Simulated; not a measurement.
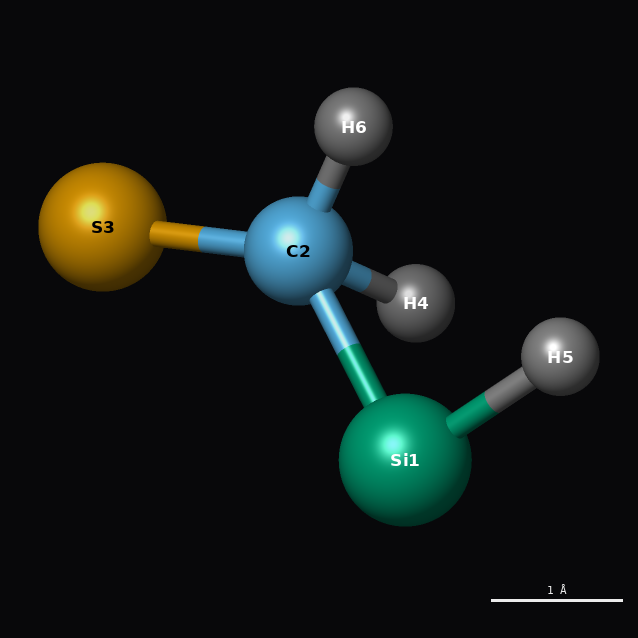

Numbered structure. State: charge −1, singlet. The computed structure is the end point of a PBE-D4/def2-SVPD optimisation. No frequency run is at hand to confirm it as a minimum.

Give these bond angles: C2–Si1–H5, Si1–C2–S3, Si1–C2–H4, Si1–C2–H6, S3–C2–H4, S3–C2–H6, H4–C2–H6.

```csv
angle,degrees
C2–Si1–H5,92.3
Si1–C2–S3,128.5
Si1–C2–H4,66.9
Si1–C2–H6,116.0
S3–C2–H4,110.4
S3–C2–H6,114.6
H4–C2–H6,102.3
```

The run behind this (6 atoms in its input) needed 24 s of wall time on 2 threads of Arm Neoverse V2. The host was shared, so the time is rough. The program was a development build.
